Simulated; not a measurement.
## Atomic calculation, with input and output: Cm

- system: the neutral curium atom in the configuration [Rn] 5f7 6d1 7s1 7p1 (open shells shared over both j by 2j + 1).
- method: Dirac Kohn-Sham, PBE, spin-unpolarised, spherical densities, finite nucleus (the in-house radial solver)

**The input**
```
Z 96
configuration [Rn] 5f7 6d1 7s1 7p1
relativity Dirac
functional pbe,pbe
spin unpolarised
j_filling average
nucleus finite rms 5.8153 fm
c 137.035999084
```

Energies in input and log are in hartree, lengths in bohr (the nuclear radius in fm).

Hardware: 1 thread of Arm Neoverse V2, 23 GiB of memory available, shared host.

The run was one of a batch that the task file lists, launched with:
```bash
python <driver script> task.json out
```

**The program's output**
```
1s1/2   1   2.0000       -4717.26595125
2s1/2   1   2.0000        -895.72785222
2p1/2   1   2.0000        -866.12180153
2p3/2   1   4.0000        -691.96604975
3s1/2   1   2.0000        -229.33997127
3p1/2   1   2.0000        -215.58750783
3p3/2   1   4.0000        -175.01294851
3d3/2   1   4.0000        -153.13943452
3d5/2   1   6.0000        -145.11035310
4s1/2   1   2.0000         -60.01329831
4p1/2   1   2.0000         -53.68208438
4p3/2   1   4.0000         -42.87706637
4d3/2   1   4.0000         -32.78854964
4d5/2   1   6.0000         -30.83036127
4f5/2   1   6.0000         -17.54800921
4f7/2   1   8.0000         -17.01929426
5s1/2   1   2.0000         -13.70846228
5p1/2   1   2.0000         -11.16102820
5p3/2   1   4.0000          -8.47102685
5d3/2   1   4.0000          -4.72218917
5d5/2   1   6.0000          -4.32006316
5f5/2   1   3.0000          -0.32845773
5f7/2   1   4.0000          -0.27707519
6s1/2   1   2.0000          -2.09754489
6p1/2   1   2.0000          -1.34260909
6p3/2   1   4.0000          -0.90617275
6d3/2   1   0.4000          -0.13080264
6d5/2   1   0.6000          -0.10755603
7s1/2   1   1.0000          -0.20020014
7p1/2   1   0.3333          -0.08721829
7p3/2   1   0.6667          -0.05975919
Etot -31339.218866956133
Ekin 39259.78304733508
Encl -81683.19830391445
Eh 11602.230800517977
Exc -518.0344108947322
err 2.8637131692531602e-09
it 15
```

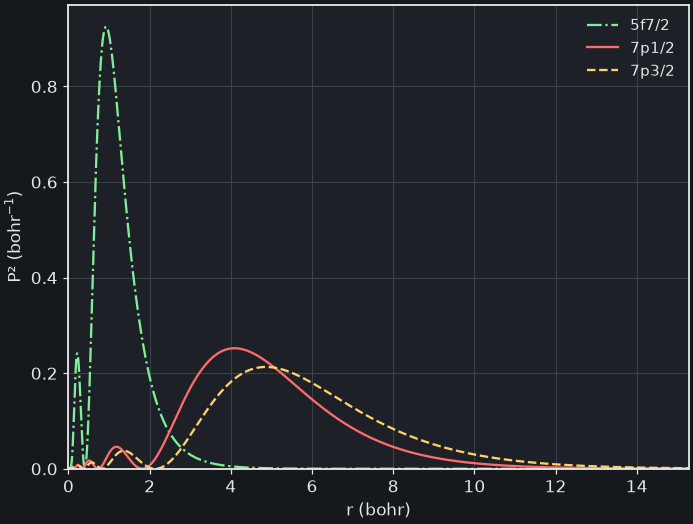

Fig. 1: The radial probability densities P² (large components) of 7p1/2, 7p3/2 and 5f7/2. 5f7/2: outer maximum at 0.928 bohr, ⟨r⟩ = 1.25 bohr, 1 node, eigenvalue −7.54 eV; 7p1/2: outer maximum at 4.09 bohr, ⟨r⟩ = 4.94 bohr, 5 nodes, eigenvalue −2.37 eV; 7p3/2: outer maximum at 4.87 bohr, ⟨r⟩ = 5.88 bohr, 5 nodes, eigenvalue −1.63 eV. The innermost lobes are too small to be seen at this scale.

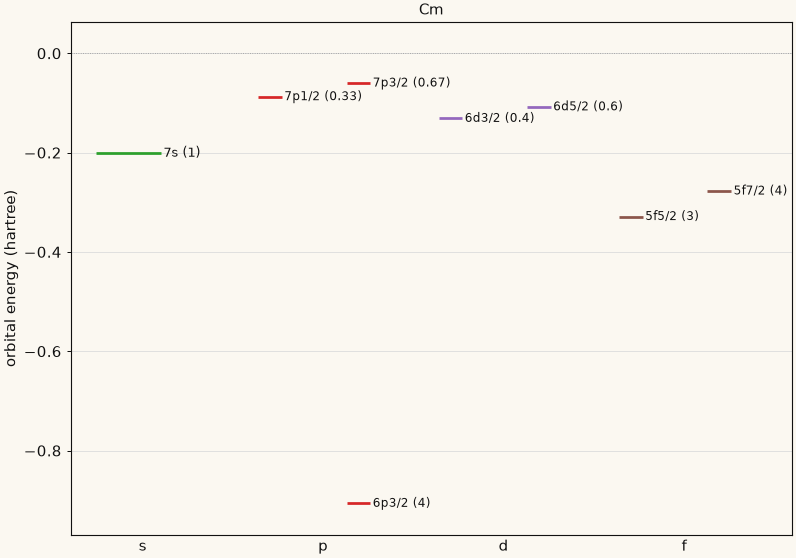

Fig. 2: The outer levels are drawn (occupations in brackets, the lower j at the left of each column). The highest occupied level is 7p3/2 at −0.0598 hartree. The highest 7 occupied levels, from the top down, are 7p3/2 (−0.0598 hartree), 7p1/2 (−0.0872 hartree), 6d5/2 (−0.108 hartree), 6d3/2 (−0.131 hartree), 7s (−0.200 hartree), 5f7/2 (−0.277 hartree), 5f5/2 (−0.328 hartree). Spin-orbit splittings: 7p 0.0275 hartree, 6d 0.0232 hartree, 5f 0.0514 hartree.

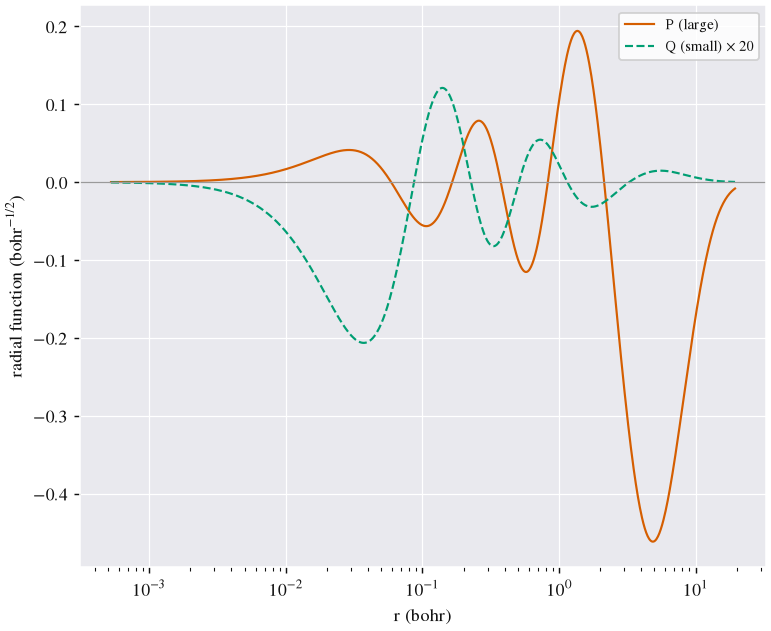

Fig. 3: The large and small radial components of the 7p3/2 spinor. The spinor has κ = −2: the large component has l = 1 and 5 radial nodes (r = 0.0590, 0.165, 0.375, 0.829 and 2.14 bohr), the small one has l = 2. The small component carries 0.0016 % of the norm; ⟨r⟩ = 5.88 bohr and the eigenvalue is −1.63 eV.

**Key numbers**

| quantity | value |
| --- | --- |
| outcome | converged |
| total energy | −31339.2189 hartree |
| kinetic energy | 39259.7830 hartree |
| electron–nucleus energy | −81683.1983 hartree |
| Hartree energy | 11602.2308 hartree |
| exchange–correlation energy | −518.034411 hartree |
| radius at density 0.001 e/bohr³ | 5.39 bohr |
| SCF iterations | 15 |

The run behind this took 0.22 s on one thread of Arm Neoverse V2. The machine was shared, so the time is rough.
